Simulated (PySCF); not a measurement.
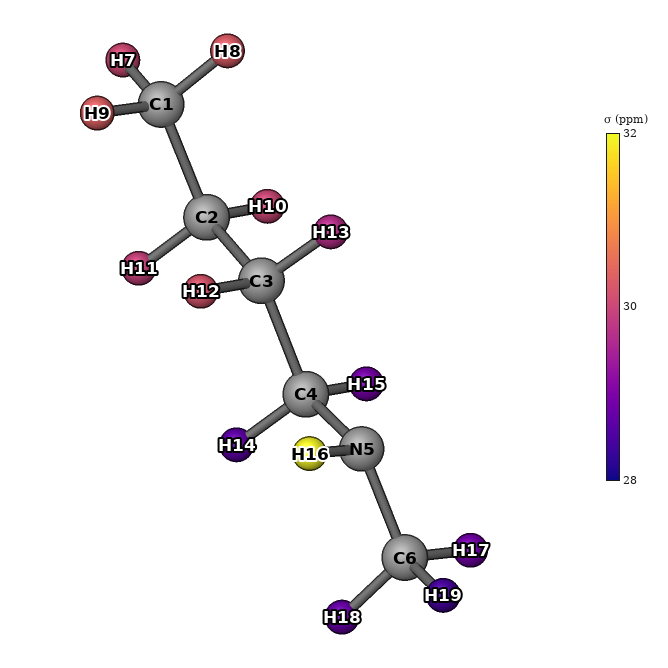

Atoms are coloured by their isotropic NMR shieldings (H only, the others grey). The geometry was computed by an optimisation with PBE0-D3(BJ)/def2-SVP. No frequency run is at hand to confirm it as a minimum. Method: GIAO BP86/pcSseg-1 NMR shielding, non-relativistic, gas phase (PySCF 2.14.0).

List the isotropic NMR shieldings of the H atoms.

| atom | σ (ppm) |
| --- | --- |
| H7 | 30.05 |
| H8 | 30.30 |
| H9 | 30.37 |
| H10 | 30.03 |
| H11 | 29.95 |
| H12 | 30.21 |
| H13 | 29.69 |
| H14 | 28.69 |
| H15 | 28.94 |
| H16 | 31.93 |
| H17 | 28.88 |
| H18 | 28.77 |
| H19 | 28.48 |

Time and hardware: the BP86/pcSseg-1 NMR shielding run behind this (19 atoms in its input) took 25 s of wall time on one thread of Arm Neoverse V1, with a peak memory of 0.58 GiB. The host was shared with other jobs, which can slow a run.
